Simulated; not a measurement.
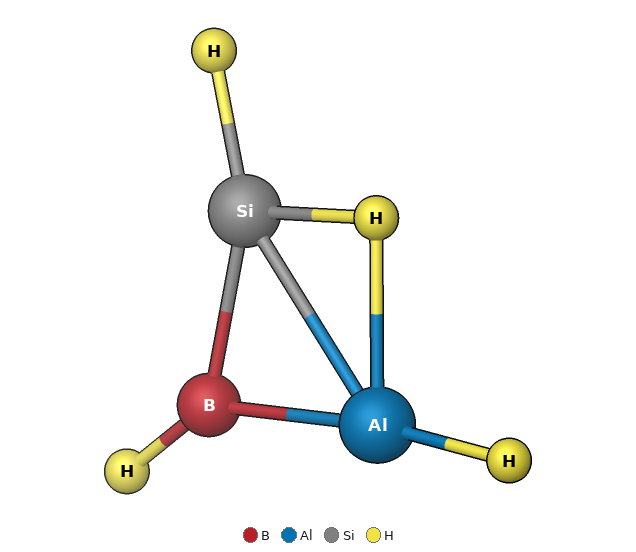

The computed structure is the end point of a PBE0-D4/def2-TZVP optimisation. No frequency run is at hand to confirm it as a minimum. Level of theory: RKS PBE0-D4/def2-TZVPP.

### Estimate the dispersion correction.

−10.8 kJ/mol.

### What is the LUMO energy (Kohn–Sham orbital)?

−1.43 eV.

### What is the HOMO energy (Kohn–Sham orbital)?

−6.33 eV.

Run time: the PBE0-D4/def2-TZVPP run behind this (7 atoms in its input) took 2.6 s on 2 threads of Arm Neoverse V2. The host was shared, and the program was a development build.
